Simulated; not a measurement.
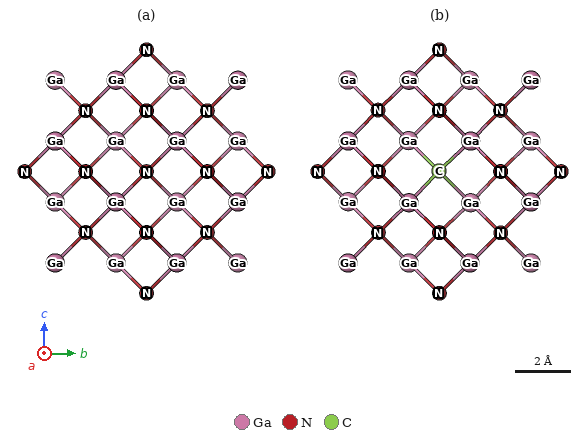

Left: perfect GaN. Right: the same region with one point defect, after relaxing the atoms in a supercell of 64 sites. The picture is a ball-and-stick view of the atoms within 5.4 Å of one point, in a slice 5.0 Å thick across the line of sight, seen along the a axis.

Level of theory: DFT, PBEsol, PAW, plane waves. (plane-wave cutoff 420 eV; k-point mesh 1 × 1 × 1; mesh shifted by (0.25, 0.25, 0.25); collinear spin) Fermi-Dirac smearing of 0.01 eV. A uniform background neutralises the charged cell. The axes drawn are those of the host's conventional cell.

What kind of defect was made?

Answer. A nitrogen atom is replaced by carbon.

The charge state of the cell is +1.

What does the relaxation do around it?

Answer. In the host the N atom has 4 Ga at 1.95 Å; the C atom ends with 4 Ga at 1.94 to 1.99 Å. Of the host's atoms, a gallium atom moves furthest from its site, by 0.04 Å. The cell's net moment is 2.00 μB.

Limits of the set-up: the cell is charged, on a uniform background, and energies carry no finite-size correction.

Time and hardware: the PBEsol relaxation behind this (64 atoms in its input) needed 4.5 s on one NVIDIA GB200 GPU, with 8 threads of Arm Neoverse V2. The machine was shared, so the time is rough. The program was a development build.
